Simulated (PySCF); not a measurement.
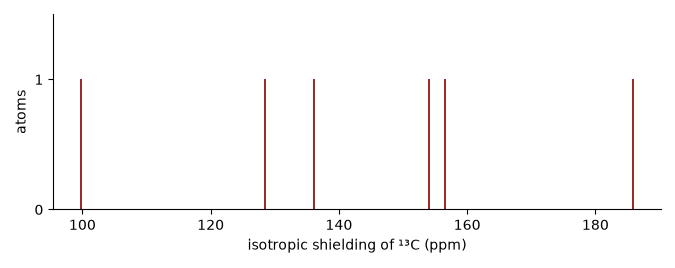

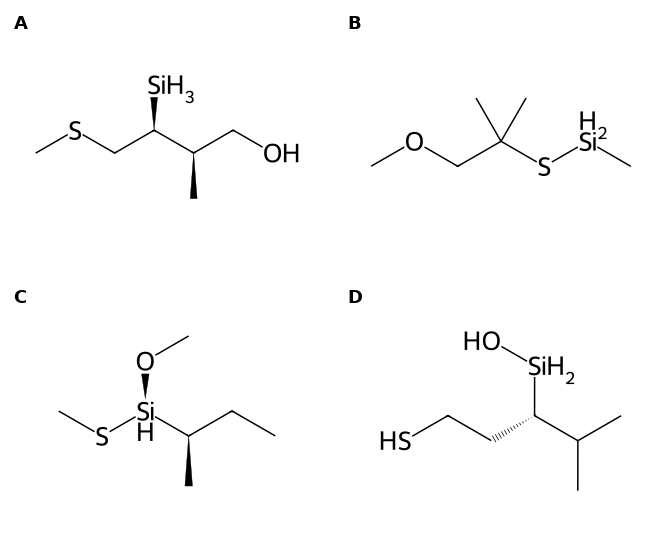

The sticks are computed shieldings of one of the molecules, for one fixed geometry (GFN2-xTB) with near-equal lines merged to their mean. Low shielding means a high chemical shift. Method: GIAO PBE0/pcSseg-1 NMR shielding, non-relativistic, gas phase (PySCF 2.14.0).

Question: Which molecule gives this pattern?

Answer: B, `COCC(C)(C)S[SiH2]C`. Its 6 C atoms give lines at 99.7, 128.5, 136.1, 154.1, 156.5, 185.9 ppm.

The geometry is semi-empirical. Around Si such bond lengths and angles can be off by a tenth of an ångström or more and by several degrees, and values that hang on the shape move with them.

Cost: 4 timed runs behind this (PBE0/pcSseg-1 NMR shielding; inputs of 25 atoms) took 63 to 80 s of wall time each, on one thread of Arm Neoverse V1. The hosts were shared, so the times are rough.
